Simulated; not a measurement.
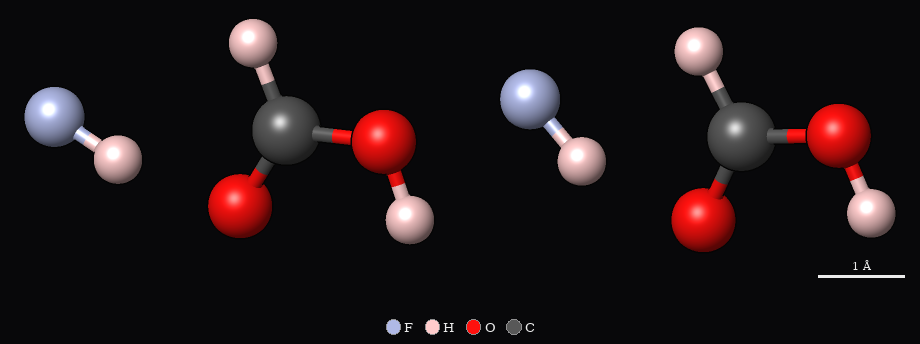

Two geometries of CH₃FO₂, drawn at one scale. One is the start of a relaxation, the other its converged end. A ball-and-stick model, seen at a tilt.

Method: RKS PBE0-D4/def2-TZVP. Set-up: force threshold 0.005 eV/Å; at most 200 steps.

Which geometry has the lower energy?

Answer. The left one is the relaxed one. The atom that moves furthest after the best rigid fit is the F atom (0.33 Å). Largest moves by element: F 0.33 Å, H 0.23 Å, O 0.17 Å, C 0.11 Å. Among the contacts that change: C–H 1.115 → 1.096 Å, C–O 1.222 → 1.204 Å, H–O 0.985 → 0.970 Å, F–H 0.954 → 0.942 Å. The energy falls by 1.32 kcal/mol in 7 geometry steps. The largest force component goes from 1.2 to 0.0031 eV/Å. The run took 9.5 s on 4 threads of Intel Xeon Platinum 8488C (shared host).
